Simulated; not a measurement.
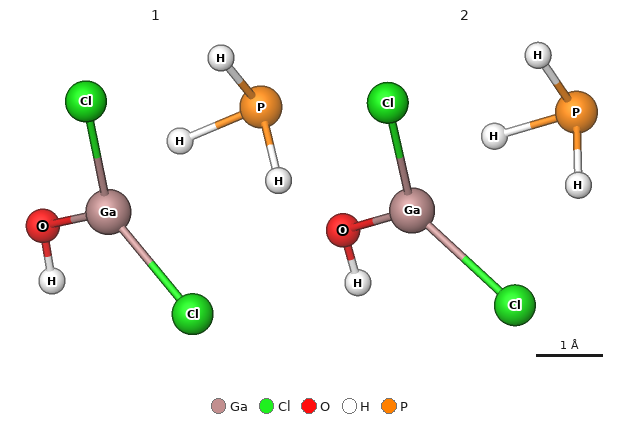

Two geometries of GaPH₄OCl₂, drawn at one scale. One is the start of a relaxation, the other its converged end. A ball-and-stick model, seen from a free direction.

The calculation used RKS PBE0/def2-SVP. Set-up: no spin polarisation; force threshold 0.03 eV/Å; at most 50 steps.

Question: Which geometry has the lower energy?

Answer: Structure 1 is the relaxed one. The run was meant to prepare an end point of a later path (reaction) calculation, from a guessed geometry; whether the relaxed structure still is that end point isn't judged here. After 7 accepted moves (8 points after the start) the energy has fallen by 1.82 kcal/mol. Largest force component: 0.92 eV/Å at the start, 0.0093 eV/Å at the end. The line search rejected the trial step at point 4 of the run, counted from 0. A Cl atom moves most after the best rigid fit: 0.29 Å. Largest moves by element: Cl 0.29 Å, H 0.18 Å, O 0.16 Å, P 0.14 Å, Ga 0.08 Å. Near-neighbour distances that change, for instance: Cl–Ga 2.210 → 2.141 Å, Ga–P 3.486 → 3.432 Å, Cl–Ga 2.123 → 2.128 Å, Ga–O 1.767 → 1.771 Å.

Limits of the set-up: the start holds two separate molecules, 2.6 Å apart at their closest, whose relative position is a soft coordinate and is computed without a dispersion correction.

Time and hardware: the PBE0/def2-SVP relaxation behind this (9 atoms in its input) needed 29 s of wall time on 4 threads of Intel Xeon Platinum 8488C (Sapphire Rapids), with a peak memory of 0.36 GiB. Command: `dft run input.yaml --threads 4 --pin off --max-ram 5120MiB --backend cpu --events-out ev --progress --plain --runs-dir out`. The host was shared, so the time is rough. The program was a development build.
